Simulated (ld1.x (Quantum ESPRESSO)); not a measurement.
**Pseudopotential generation for Mo**

Molybdenum (Mo, Z = 42), core [Kr], reference valence 4d5 5s1 5p0, valence charge 6. Level asked for: PAW potential, LDA (PZ), scalar-relativistic, made with ld1.x (Quantum ESPRESSO) 7.5.

## The input
```
 &input
   title='Mo', zed=42., rel=1, dft='PZ', iswitch=3,
   config='[Kr] 4d5 5s1 5p0',
   nld=3, rlderiv=4.75, eminld=-2.0, emaxld=5.0, deld=0.02
 /
 &inputp
   pseudotype=3, lpaw=.true., tm=.true., lloc=-1, rcloc=2.05,
   nlcc=.true., new_core_ps=.true., rcore=2.15,
   which_augfun='BG', rmatch_augfun=2.35,
   file_pseudopw='Mo.UPF', file_wfcaegen='ae.wfc', file_wfcncgen='nc.wfc', file_beta='beta', file_chi='chi', file_wfcusgen='us.wfc'
 /
6
5S  1  0   1.00   0.00  2.30  2.70  0.0
5S  1  0   0.00   0.25  2.30  2.70  0.0
5P  2  1   0.00   0.00  3.25  4.40  0.0
5P  2  1   0.00   3.50  3.25  4.40  0.0
4D  3  2   5.00   0.00  2.35  2.65  0.0
4D  3  2   0.00   4.20  2.35  2.65  0.0
 &test
   configts(1)='4d5 5s1 5p0'
 /
```

Command:
```bash
ld1.x < Mo.in > Mo.out
```

## The program's output
```
     Program LD1 v.7.5
     --------------------------- All-electron run ----------------------------

     Mo
     scalar relativistic calculation

     atomic number is 42.00
     dft =PZ   lsd =0 sic =0 latt =0  beta=0.20 tr2=1.0E-14
     Exchange-correlation= PZ
                           (   1   1   0   0   0   0   0)
     mesh =1229 r(mesh) = 100.71859 a.u. xmin = -7.00 dx = 0.01250
     1 Ry =  13.60569312 eV, c = 137.03599908

     n l     nl                  e(Ry)          e(Ha)          e(eV)
     1 0     1S 1( 2.00)     -1454.9210      -727.4605    -19795.2089
     2 0     2S 1( 2.00)      -205.5373      -102.7687     -2796.4780
     2 1     2P 1( 6.00)      -183.8859       -91.9429     -2501.8949
     3 0     3S 1( 2.00)       -34.9437       -17.4719      -475.4333
     3 1     3P 1( 6.00)       -27.8490       -13.9245      -378.9046
     4 0     4S 1( 2.00)        -4.7350        -2.3675       -64.4234
     4 1     4P 1( 6.00)        -2.8362        -1.4181       -38.5886
     3 2     3D 1(10.00)       -16.2667        -8.1333      -221.3197
     4 2     4D 1( 5.00)        -0.2893        -0.1446        -3.9355
     5 0     5S 1( 1.00)        -0.3182        -0.1591        -4.3294
     5 1     5P 1( 0.00)        -0.0856        -0.0428        -1.1646

     final scf error:  1.6E-15 reached in  25 iterations

     Etot =   -8088.835692 Ry,   -4044.417846 Ha, -110054.216145 eV

     Ekin =    8337.855081 Ry,    4168.927541 Ha,  113442.297540 eV
     Encl =  -19502.610958 Ry,   -9751.305479 Ha, -265346.539798 eV
     Eh   =    3314.330119 Ry,    1657.165059 Ha,   45093.758502 eV
     Exc  =    -238.409933 Ry,    -119.204967 Ha,   -3243.732389 eV

     normalization and overlap integrals

     s(1S/1S) =  1.000000  <r> =   0.0352  <r2> =    0.0017  r(max) =   0.0229
     s(2S/2S) =  1.000000  <r> =   0.1539  <r2> =    0.0279  r(max) =   0.1303
     s(2P/2P) =  1.000000  <r> =   0.1340  <r2> =    0.0219  r(max) =   0.1041
     s(3S/3S) =  1.000000  <r> =   0.4297  <r2> =    0.2116  r(max) =   0.3819
     s(3P/3P) =  1.000000  <r> =   0.4312  <r2> =    0.2165  r(max) =   0.3771
     s(4S/4S) =  1.000000  <r> =   1.1060  <r2> =    1.3889  r(max) =   0.9874
     s(4P/4P) =  1.000000  <r> =   1.2369  <r2> =    1.7592  r(max) =   1.0643
     s(3D/3D) =  1.000000  <r> =   0.4156  <r2> =    0.2078  r(max) =   0.3206
     s(4D/4D) =  1.000000  <r> =   2.0033  <r2> =    5.0833  r(max) =   1.3838
     s(5S/5S) =  1.000000  <r> =   3.5465  <r2> =   14.4733  r(max) =   2.9295
     s(5P/5P) =  1.000000  <r> =   5.1486  <r2> =   31.2714  r(max) =   4.0545

     ------------------------ End of All-electron run ------------------------

     --------------------- Generating PAW atomic setup --------------------

      Generating local potential from pseudized AE potential:
      Matching radius rcloc =   2.0500

      Local pseudo, rcloc= 2.039 Estimated cut-off energy=     6.02 Ry

      Computing core charge for nlcc:

       r > 2.17 : true rho core
      Core charge pseudized with two Bessel functions
      Integrated core pseudo-charge :   6.18
      Wfc-us  5S rcutus= 2.684  Estimated cut-off energy=    16.93 Ry
      Wfc-us  5S rcutus= 2.684  Estimated cut-off energy=     6.75 Ry
      Wfc-us  5P rcutus= 4.425  Estimated cut-off energy=     3.88 Ry
      Wfc-us  5P rcutus= 4.425  Estimated cut-off energy=     6.48 Ry
      Wfc-us  4D rcutus= 2.618  Estimated cut-off energy=    16.99 Ry
      Wfc-us  4D rcutus= 2.618  Estimated cut-off energy=    18.90 Ry

     Required augmentation: BG   radius:    2.350000
     Message from routine us2paw:
     WARNING: using Bloechl style augmentation functions is not a good idea, as analytical overlap are not implemented in pwscf: use BESSEL or GAUSS instead.
     Message from routine us2paw:
     WARNING: using Bloechl style augmentation functions is not a good idea, as analytical overlap are not implemented in pwscf: use BESSEL or GAUSS instead.
     Message from routine us2paw:
     WARNING: using Bloechl style augmentation functions is not a good idea, as analytical overlap are not implemented in pwscf: use BESSEL or GAUSS instead.
     Message from routine us2paw:
     WARNING: using Bloechl style augmentation functions is not a good idea, as analytical overlap are not implemented in pwscf: use BESSEL or GAUSS instead.
     Message from routine us2paw:
     WARNING: using Bloechl style augmentation functions is not a good idea, as analytical overlap are not implemented in pwscf: use BESSEL or GAUSS instead.
     Message from routine us2paw:
     WARNING: using Bloechl style augmentation functions is not a good idea, as analytical overlap are not implemented in pwscf: use BESSEL or GAUSS instead.
     Message from routine us2paw:
     WARNING: using Bloechl style augmentation functions is not a good idea, as analytical overlap are not implemented in pwscf: use BESSEL or GAUSS instead.
     Message from routine us2paw:
     WARNING: using Bloechl style augmentation functions is not a good idea, as analytical overlap are not implemented in pwscf: use BESSEL or GAUSS instead.
     Message from routine us2paw:
     WARNING: using Bloechl style augmentation functions is not a good idea, as analytical overlap are not implemented in pwscf: use BESSEL or GAUSS instead.
     Message from routine us2paw:
     WARNING: using Bloechl style augmentation functions is not a good idea, as analytical overlap are not implemented in pwscf: use BESSEL or GAUSS instead.
     Message from routine us2paw:
     WARNING: using Bloechl style augmentation functions is not a good idea, as analytical overlap are not implemented in pwscf: use BESSEL or GAUSS instead.
     Message from routine us2paw:
     WARNING: using Bloechl style augmentation functions is not a good idea, as analytical overlap are not implemented in pwscf: use BESSEL or GAUSS instead.
     Message from routine us2paw:
     WARNING: using Bloechl style augmentation functions is not a good idea, as analytical overlap are not implemented in pwscf: use BESSEL or GAUSS instead.
     Message from routine us2paw:
     WARNING: using Bloechl style augmentation functions is not a good idea, as analytical overlap are not implemented in pwscf: use BESSEL or GAUSS instead.
     Message from routine us2paw:
     WARNING: using Bloechl style augmentation functions is not a good idea, as analytical overlap are not implemented in pwscf: use BESSEL or GAUSS instead.
     Message from routine us2paw:
     WARNING: using Bloechl style augmentation functions is not a good idea, as analytical overlap are not implemented in pwscf: use BESSEL or GAUSS instead.
     Message from routine us2paw:
     WARNING: using Bloechl style augmentation functions is not a good idea, as analytical overlap are not implemented in pwscf: use BESSEL or GAUSS instead.
     Message from routine us2paw:
     WARNING: using Bloechl style augmentation functions is not a good idea, as analytical overlap are not implemented in pwscf: use BESSEL or GAUSS instead.
     Message from routine us2paw:
     WARNING: using Bloechl style augmentation functions is not a good idea, as analytical overlap are not implemented in pwscf: use BESSEL or GAUSS instead.
     Message from routine us2paw:
     WARNING: using Bloechl style augmentation functions is not a good idea, as analytical overlap are not implemented in pwscf: use BESSEL or GAUSS instead.
     Message from routine us2paw:
     WARNING: using Bloechl style augmentation functions is not a good idea, as analytical overlap are not implemented in pwscf: use BESSEL or GAUSS instead.
     Message from routine us2paw:
     WARNING: using Bloechl style augmentation functions is not a good idea, as analytical overlap are not implemented in pwscf: use BESSEL or GAUSS instead.
     Message from routine us2paw:
     WARNING: using Bloechl style augmentation functions is not a good idea, as analytical overlap are not implemented in pwscf: use BESSEL or GAUSS instead.
     Message from routine us2paw:
     WARNING: using Bloechl style augmentation functions is not a good idea, as analytical overlap are not implemented in pwscf: use BESSEL or GAUSS instead.
     Message from routine us2paw:
     WARNING: using Bloechl style augmentation functions is not a good idea, as analytical overlap are not implemented in pwscf: use BESSEL or GAUSS instead.
     Gaussians generated with zeta:     5.477592

     Estimated PAW energy = -247.720746 Ryd

     The PAW screened D coefficients
     3.20214    -1.00012     0.00000     0.00000     0.00000     0.00000
    -1.00012     0.53408     0.00000     0.00000     0.00000     0.00000
     0.00000     0.00000     0.19229     0.43627     0.00000     0.00000
     0.00000     0.00000     0.43627     1.00229     0.00000     0.00000
     0.00000     0.00000     0.00000     0.00000    -0.39677     0.12456
     0.00000     0.00000     0.00000     0.00000     0.12456     0.61552

     The PAW descreened D coefficients (US)
    -4.26952     1.27335     0.00000     0.00000     0.00000     0.00000
     1.27335     0.07393     0.00000     0.00000     0.00000     0.00000
     0.00000     0.00000    -0.56865    -1.06075     0.00000     0.00000
     0.00000     0.00000    -1.06075    -3.87259     0.00000     0.00000
     0.00000     0.00000     0.00000     0.00000     3.34611     2.80454
     0.00000     0.00000     0.00000     0.00000     2.80454     1.44853

     ------------------- End of pseudopotential generation -------------------

     --------------------------- All-electron run ----------------------------

     Mo
     scalar relativistic calculation

     atomic number is 42.00
     dft = SLA  PZ   NOGX NOGC   lsd =0 sic =0 latt =0  beta=0.20 tr2=1.0E-14
     Exchange-correlation=  SLA  PZ   NOGX NOGC
                           (   1   1   0   0   0   0   0)
     mesh =1229 r(mesh) = 100.71859 a.u. xmin = -7.00 dx = 0.01250
     1 Ry =  13.60569312 eV, c = 137.03599908

     n l     nl                  e(Ry)          e(Ha)          e(eV)
     1 0     1S 1( 2.00)     -1454.9210      -727.4605    -19795.2089
     2 0     2S 1( 2.00)      -205.5373      -102.7687     -2796.4780
     2 1     2P 1( 6.00)      -183.8859       -91.9429     -2501.8949
     3 0     3S 1( 2.00)       -34.9437       -17.4719      -475.4333
     3 1     3P 1( 6.00)       -27.8490       -13.9245      -378.9046
     4 0     4S 1( 2.00)        -4.7350        -2.3675       -64.4234
     4 1     4P 1( 6.00)        -2.8362        -1.4181       -38.5886
     3 2     3D 1(10.00)       -16.2667        -8.1333      -221.3197
     4 2     4D 1( 5.00)        -0.2893        -0.1446        -3.9355
     5 0     5S 1( 1.00)        -0.3182        -0.1591        -4.3294
     5 1     5P 1( 0.00)        -0.0856        -0.0428        -1.1646

     final scf error:  1.6E-15 reached in  25 iterations

     Etot =   -8088.835692 Ry,   -4044.417846 Ha, -110054.216145 eV

     Ekin =    8337.855081 Ry,    4168.927541 Ha,  113442.297540 eV
     Encl =  -19502.610958 Ry,   -9751.305479 Ha, -265346.539798 eV
     Eh   =    3314.330119 Ry,    1657.165059 Ha,   45093.758502 eV
     Exc  =    -238.409933 Ry,    -119.204967 Ha,   -3243.732389 eV

     normalization and overlap integrals

     s(1S/1S) =  1.000000  <r> =   0.0352  <r2> =    0.0017  r(max) =   0.0229
     s(2S/2S) =  1.000000  <r> =   0.1539  <r2> =    0.0279  r(max) =   0.1303
     s(2P/2P) =  1.000000  <r> =   0.1340  <r2> =    0.0219  r(max) =   0.1041
     s(3S/3S) =  1.000000  <r> =   0.4297  <r2> =    0.2116  r(max) =   0.3819
     s(3P/3P) =  1.000000  <r> =   0.4312  <r2> =    0.2165  r(max) =   0.3771
     s(4S/4S) =  1.000000  <r> =   1.1060  <r2> =    1.3889  r(max) =   0.9874
     s(4P/4P) =  1.000000  <r> =   1.2369  <r2> =    1.7592  r(max) =   1.0643
     s(3D/3D) =  1.000000  <r> =   0.4156  <r2> =    0.2078  r(max) =   0.3206
     s(4D/4D) =  1.000000  <r> =   2.0033  <r2> =    5.0833  r(max) =   1.3838
     s(5S/5S) =  1.000000  <r> =   3.5465  <r2> =   14.4733  r(max) =   2.9295
     s(5P/5P) =  1.000000  <r> =   5.1486  <r2> =   31.2714  r(max) =   4.0545

     ------------------------ End of All-electron run ------------------------

     Computing logarithmic derivative in   4.74030

       Warning: n=1, l=0 expected 0 nodes, found 1
       Setting wfc to zero for this iteration
       (This warning will only be printed once per wavefunction)

       Zero norm: self consistency problem; state:  2 (l=  0, j=0.0)
       Zero norm: self consistency problem; state:  2 (l=  0, j=0.0)
       Zero norm: self consistency problem; state:  2 (l=  0, j=0.0)

       Warning: n=3, l=2 expected 0 nodes, found 1
       Setting wfc to zero for this iteration
       (This warning will only be printed once per wavefunction)

       Zero norm: self consistency problem; state:  1 (l=  2, j=0.0)
       Zero norm: self consistency problem; state:  2 (l=  0, j=0.0)
       Zero norm: self consistency problem; state:  2 (l=  0, j=0.0)
       Zero norm: self consistency problem; state:  1 (l=  2, j=0.0)
       Zero norm: self consistency problem; state:  2 (l=  0, j=0.0)
       Zero norm: self consistency problem; state:  2 (l=  0, j=0.0)
       Zero norm: self consistency problem; state:  1 (l=  2, j=0.0)
       Zero norm: self consistency problem; state:  2 (l=  0, j=0.0)
       Zero norm: self consistency problem; state:  2 (l=  0, j=0.0)

 %%%%%%%%%%%%%%%%%%%%%%%%%%%%%%%%%%%%%%%%%%%%%%%%%%%%%%%%%%%%%%%%%%%%%%%%%%%%%%
     Error in routine new_paw_hamiltonian (1):
     negative rho
 %%%%%%%%%%%%%%%%%%%%%%%%%%%%%%%%%%%%%%%%%%%%%%%%%%%%%%%%%%%%%%%%%%%%%%%%%%%%%%

     stopping ...
```

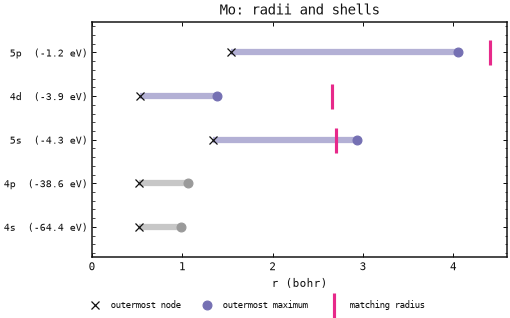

Figure 1. Outer shells of the all-electron reference atom: each bar runs from the outermost node (or the nucleus) to the outermost maximum of u(r); the tick is the radius chosen for the pseudo-wave. Shells without a tick have no pseudo-wave of their own. Levels, nodes and maxima are from ld1.x, scalar-relativistic.

- Radii against the shells: 5s: 2.70 bohr, between node and maximum; 4d: 2.65 bohr, outside the maximum; 5p: 4.40 bohr, outside the maximum.

## Outcome

- outcome: ended with an error
- hardware: 1 CPU thread, shared host
- wall time: 0.65 s

## Diagnosis

The generator stopped with the message “new_paw_hamiltonian: negative rho”. In words: the spherical valence density built from the smooth waves and the augmentation charge turned negative at some radius.
